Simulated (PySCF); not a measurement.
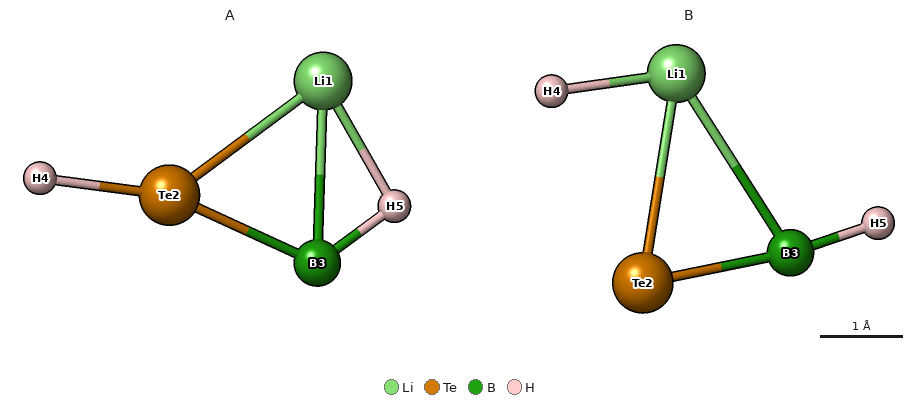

Two geometries of LiBH$_{2}$Te, drawn at one scale. One is the start of a relaxation, the other its converged end. Style: ball-and-stick. Shown at a tilt.

Computed with RKS PBE-D4/def2-SVP, density fitting in PySCF. 

> Which of the two is the end point?

Structure B is the relaxed one. It is one of the separated reactants of a reaction. The energy falls by 2.769 eV in 34 geometry steps. The atom that moves furthest after the best rigid fit is Li1 (1.38 Å). By element the largest moves are Li 1.38 Å, H 1.28 Å, Te 1.10 Å, B 0.22 Å. Near-neighbour distances that change, for instance: Li1–H4 3.891 → 1.642 Å, Li1–H5 1.790 → 3.187 Å, Te2–H4 1.690 → 2.630 Å, Li1–B3 2.248 → 2.645 Å. New bonds form, among them: Li1–H4 (3.89 → 1.64 Å). Bonds break, among them: Te2–H4 (1.69 → 2.63 Å). Among the angles between lasting bonds that change: Li1–B3–H5 52.6° → 105.5°, Te2–B3–H5 121.8° → 173.2°, Li1–Te2–B3 58.4° → 68.5°.

Timing: the PySCF run behind this (5 atoms in its input) took 1.9 min of wall time on 2 threads of Intel Xeon Platinum 8581C. The host was shared, so the time is rough.
